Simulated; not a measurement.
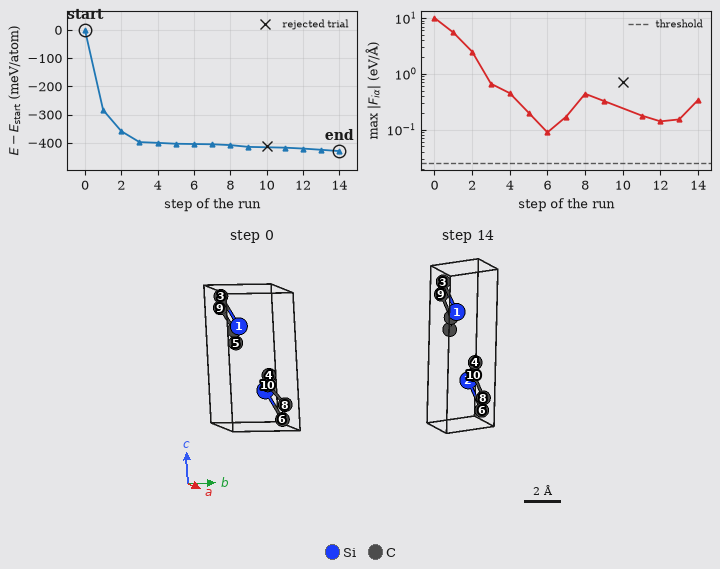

First and last geometry of a relaxation of a crystal of SiC$_{4}$ (a generated structure, set up in P1) (coarse preliminary run), with the history of the run. The picture is a ball-and-stick view of the cell of the calculation, seen from a free direction.

Computed with an electronic-structure code, DFT PBE, scalar-relativistic, plane waves, PAW. Set-up: plane-wave cutoff 420 eV; k-point mesh 6 × 6 × 4; occupations gaussian; smearing width 0.2 eV; no spin polarisation; cell and atoms relaxed; force threshold 0.025 eV/Å; at most 60 steps.

> Read the history and describe the run.

The run was cut off at its time limit before the relaxation converged, so the last structure is only a point on the way. A C atom moves most relative to the cell: 0.27 Å roughly along [3 0 1]. By element the largest moves are C 0.27 Å, Si 0.13 Å. Cell: a 4.047 → 4.151 Å (+2.6 %), b 4.357 → 3.340 Å (−23.3 %), c 7.818 → 8.917 Å (+14.1 %), α 90.9° → 80.2°, β 99.7° → 100.9°, γ 101.2° → 111.0°. Volume −15.4 %. Some distances before and after: C–Si 1.611 → 1.900 Å, C–C 1.600 → 1.369 Å, C–Si 2.198 → 2.416 Å, C–C 1.244 → 1.399 Å. Among the angles between lasting bonds that change: C–C–C 90.8° → 108.8°, C–C–C 121.1° → 108.9°, Si–C–C 77.4° → 88.3°. The space group stays P1 (No. 1). After 13 accepted moves (14 points after the start) the energy has fallen by 429 meV per atom. Largest force component: 10 eV/Å at the start, 0.34 eV/Å at the end. The pressure goes from 7.66 to −0.82 GPa. The line search rejected the trial step at point 10 of the run. The run took 9.6 min on 1 thread of Arm Neoverse V1, with other jobs on the host, peak memory 0.5 GiB.
